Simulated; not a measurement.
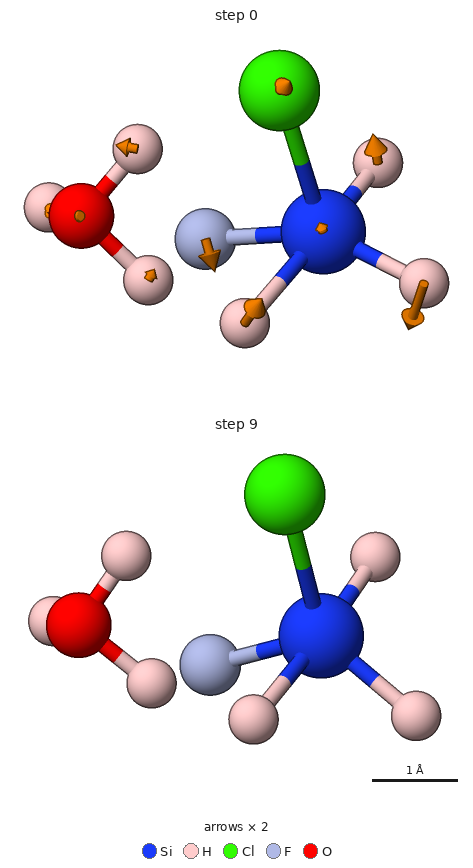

The structure of SiH$_{6}$OClF before (top) and after (bottom) a constrained relaxation, at one scale. The orange arrows give the displacements, magnified 2 times.

The picture is a ball-and-stick view, seen at a tilt.

The reaction that was planned forms Si1–F7, H6–O9, H2–H8 and breaks Si1–H2, H6–F7, H8–O9 (atoms numbered from 1 in input order).

Method: RKS PBE0-D4/def2-SVP. Set-up: held fixed: the distance between atoms 1 (Si) and 7 (F), the distance between atoms 6 (H) and 9 (O), the distance between atoms 2 (H) and 8 (H), the distance between atoms 1 (Si) and 2 (H), the distance between atoms 6 (H) and 7 (F), the distance between atoms 8 (H) and 9 (O), counting from 1; force threshold 0.04 eV/Å; at most 150 steps.

### Summarise the run.

The atom that moves furthest after the best rigid fit is an H atom (0.41 Å). Largest moves by element: H 0.41 Å, F 0.21 Å, Cl 0.15 Å, Si 0.07 Å, O 0.06 Å. Some distances before and after: Cl–H 1.841 → 2.025 Å, H–O 1.045 → 1.008 Å, Cl–Si 2.177 → 2.213 Å, H–Si 1.464 → 1.498 Å. Bond angles that change, for instance: H–Si–F 151.5° → 124.3°, H–Si–Cl 106.6° → 121.5°, Cl–Si–F 99.0° → 111.0°. Over 8 accepted moves (9 points after the start) the energy falls by 21.7 kJ/mol. The largest force component left free by the constraints goes from 0.97 to 0.022 eV/Å. The line search rejected the trial step at point 1 of the run, counted from 0. Cost: 15 s on 4 threads of Arm Neoverse V1, on a shared host.
